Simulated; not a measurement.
# Br on the Mg(0001) surface

Br atoms on one face of a Mg(0001) slab of four planes, one for every four atoms of the outermost plane. The atoms were relaxed with PBE. Deeper planes are drawn paler.

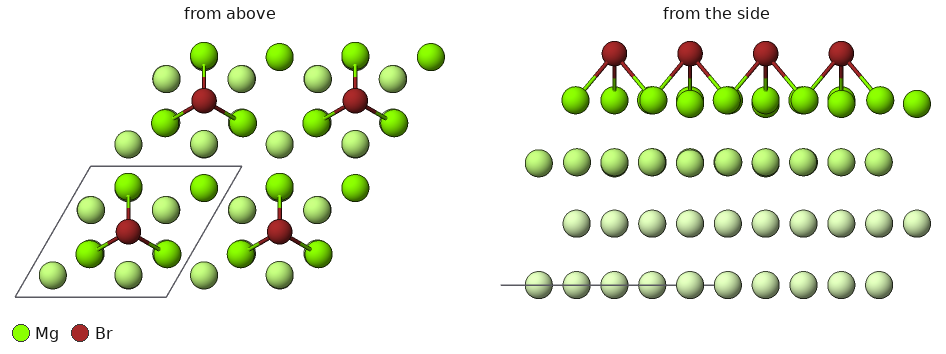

Each Br sits in a hollow between three atoms, 2.02 Å above the outermost plane of Mg, with Br–Mg distances of 2.75 Å. No atom of the second plane lies below it, which makes it the fcc hollow. Whether another site would be lower in energy isn't told by this run.

The run (relaxation of atoms and DOS, PBE, Mg16Br, 17 atoms, k-mesh 6×6×1, cutoff 420 eV) took 51 s on 4 threads of Arm Neoverse V1, shared host.
